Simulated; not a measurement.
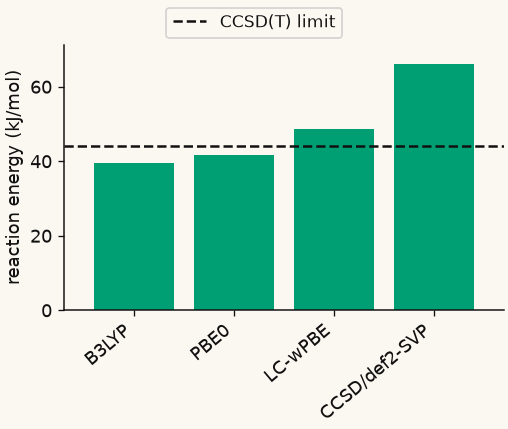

Electronic reaction energy of C₃H₂F₆ (FCC(F)(F)C(F)(F)F) + HBr (Br) → C₂BrF₅ (FC(F)(F)C(F)(F)Br) + CH₃F (CF) (SMILES in brackets) at several levels (functionals in def2-TZVPP unless a basis is named), isolated molecules at PBE0-D4 triple-zeta geometries, minima by their frequencies, no zero-point or thermal terms. The line is frozen-core CCSD(T) at the basis limit (MP2 extrapolated from triple and quadruple zeta, plus CCSD(T) less MP2 in a smaller set). The distance of CCSD/def2-SVP to the limit includes basis error.

Question: Which level comes closest to the line (CCSD(T) limit), and which misses most?

Answer: Closest PBE0 (41.6 kJ/mol), against 44.1 kJ/mol; farthest CCSD/def2-SVP (66.0 kJ/mol).

Question: What do zero-point energy and temperature add?

Answer: Zero-point change 5.8 kJ/mol; at 298.15 K and 1 bar the CCSD(T) limit plus thermal terms gives an enthalpy of reaction of 49.0 and a free energy of 45.3 kJ/mol (harmonic PBE0-D4 modes, ideal gas).

Caveats: no scalar relativity up to krypton; outer-core shells are correlated without core-valence functions, which makes the correlated values less sure; one conformer of each flexible molecule.
